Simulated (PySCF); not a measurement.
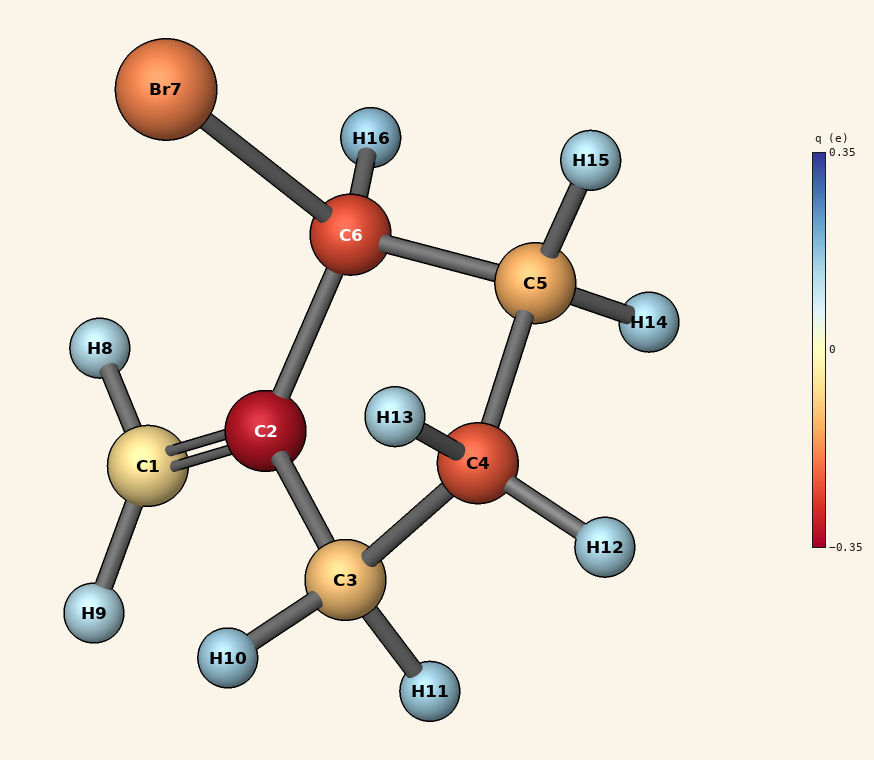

Atoms are coloured by their Mulliken charges. Computed geometry: PBE0-D3(BJ)/def2-SVP optimisation. No frequency run is at hand to confirm it as a minimum. Method: PBE0/pcSseg-1 in acetone (IEF-PCM) (PySCF 2.14.0).

### Which atom carries the highest charge (most positive or least negative)?

H16 (0.17 e).

### And the lowest?

C2 (−0.32 e).

List the Mulliken charges.

```csv
atom,value (e)
C1,−0.07
C2,−0.32
C3,−0.11
C4,−0.23
C5,−0.13
C6,−0.24
Br7,−0.18
H8,0.13
H9,0.13
H10,0.15
H11,0.15
H12,0.14
H13,0.13
H14,0.15
H15,0.14
H16,0.17
```

Mulliken values depend strongly on the basis set and can even reverse the polarity of a bond.

Time and hardware: the PBE0/pcSseg-1 NMR shielding run behind this (16 atoms in its input) took 29 s of wall time on one thread of Arm Neoverse V2, with a peak memory of 1 GiB. The host was shared with other jobs, which can slow a run.
